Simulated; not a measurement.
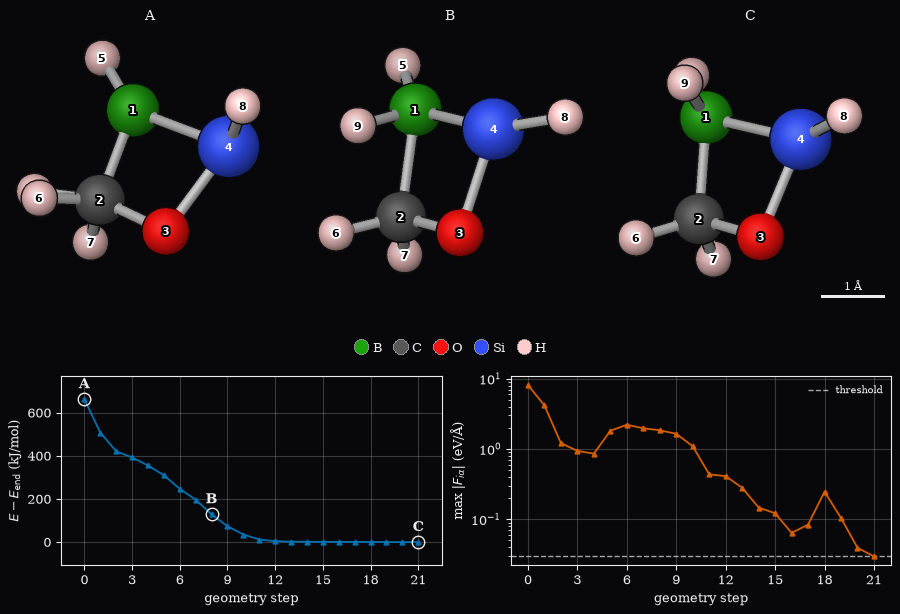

Frames of a relaxation of CH₅BOSi, marked on the history of the run. The picture is a ball-and-stick view, seen from a free direction.



These are results of RKS PBE-D4/def2-SVP, not measurements.

Input
```yaml
crystal:
  periodic: [false, false, false]
  atoms:
    - {symbol: B, position_ang: [1.078821, 0.094668, -0.244870]}
    - {symbol: C, position_ang: [0.246534, -0.797632, 0.746918]}
    - {symbol: O, position_ang: [-1.115237, -0.355810, 0.508589]}
    - {symbol: Si, position_ang: [-0.757023, 0.791249, -0.667794]}
    - {symbol: H, position_ang: [2.251242, 0.127970, -0.443355]}
    - {symbol: H, position_ang: [0.340963, -1.876564, 0.552117]}
    - {symbol: H, position_ang: [0.518687, -0.653794, 1.803344]}
    - {symbol: H, position_ang: [-1.402298, 0.498134, -1.979937]}
    - {symbol: H, position_ang: [0.920756, -1.604146, 0.883150]}
basis:
  gaussian: {orbitals: def2-SVP}
hamiltonian: {xc: pbe, dispersion: d4}
relax: {f_tol: 0.03, max_steps: 250}
```

Run as
```bash
dft run in.yaml --threads 2 --pin off --events-out ev --progress --plain --max-ram 4352MiB
```

### What happens along the run?

The energy falls by 662.5 kJ/mol in 21 geometry steps. Largest force component: 8.1 eV/Å at the start, 0.03 eV/Å at the end. The atom that moves furthest after the best rigid fit is H9 (2.09 Å). By element the largest moves are H 2.09 Å, Si 0.46 Å, B 0.44 Å, C 0.35 Å, O 0.13 Å. Near-neighbour distances that change, for instance: H6–H9 0.721 → 2.626 Å, C2–H9 1.060 → 2.345 Å, Si4–H9 3.310 → 2.055 Å, B1–H9 2.045 → 1.281 Å. New bonds form, among them: B1–H9 (2.05 → 1.28 Å). Bonds break, among them: C2–H9 (1.06 → 2.35 Å), H6–H9 (0.72 → 2.63 Å). Among the angles between lasting bonds that change: B1–Si4–H8 120.8° → 146.4°, Si4–B1–H5 148.9° → 138.1°, B1–Si4–O3 79.1° → 84.8°. The run took 35 s on 2 threads of Arm Neoverse V2, on a shared host. From step 0 to 8: H9 moves most (1.22 Å), energy −533.6 kJ/mol. From step 8 to 21: H9 moves most (0.87 Å), energy −128.9 kJ/mol.

| step | E − E(0), kJ/mol | largest force component, eV/Å |
| --- | --- | --- |
| 0 | 0.00 | 8.1295 |
| 1 | -154.22 | 4.1745 |
| 2 | -241.15 | 1.2143 |
| 3 | -269.74 | 0.9416 |
| 4 | -306.85 | 0.8585 |
| 5 | -352.33 | 1.8166 |
| 6 | -415.20 | 2.2171 |
| 7 | -465.75 | 1.9717 |
| 8 | -533.61 | 1.8468 |
| 9 | -588.86 | 1.6468 |
| 10 | -627.24 | 1.0955 |
| 11 | -650.50 | 0.4364 |
| 12 | -658.26 | 0.4112 |
| 13 | -660.31 | 0.2811 |
| 14 | -660.97 | 0.1472 |
| 15 | -661.22 | 0.1220 |
| 16 | -661.39 | 0.0641 |
| 17 | -661.53 | 0.0840 |
| 18 | -661.75 | 0.2470 |
| 19 | -662.16 | 0.1045 |
| 20 | -662.45 | 0.0394 |
| 21 | -662.51 | 0.0297 |
